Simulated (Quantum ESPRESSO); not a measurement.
# PtS₂: electron bands

A single layer of PtS₂ with a hexagonal cell, 2.5 Å from its lowest to its highest nuclei; a = 3.574 Å in the plane. These bands were calculated in Quantum ESPRESSO with the PBE functional (a plane-wave cutoff of 1034 eV). Dots are the computed points. Zero is the top of the valence band.

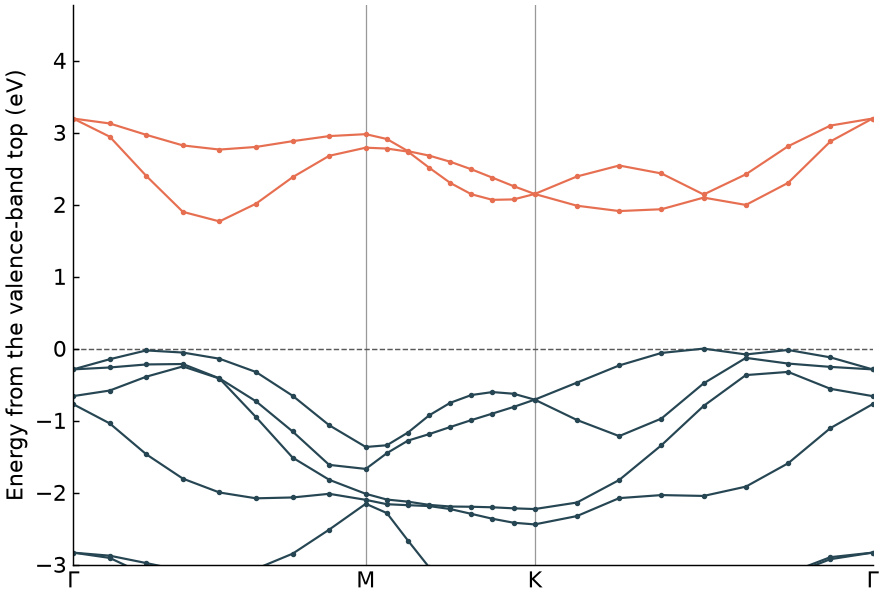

## Questions

1. Where on the path does the valence band peak?
2. Where is the bottom of the conduction band?
3. Is the gap on this path direct, and how large is it?

## Answers

1. Between K and Γ (about 50 % of the way from K).
2. Between Γ and M (about 50 % of the way from Γ).
3. Indirect, 1.77 eV; the smallest vertical gap is 1.91 eV.

Gaps from PBE tend to fall short of measured ones, often by a third or more. Spin–orbit coupling is left out.

Wall times in the study that this comes from, which may hold more runs than are used here (Quantum ESPRESSO's pw.x, PBE, PtS2, 3 atoms, cutoff 76 Ry), all on 4 MPI ranks of Arm Neoverse V2, shared host:

| run | k-mesh | wall time |
| --- | --- | --- |
| SCF | 12×12×1 | 21 s |
| bands at fixed density | – | 11 s |

Each time is that of one step. Some steps read the files of earlier runs, which need not all be listed here.

[This study's Quantum ESPRESSO runs used version 7.5.]
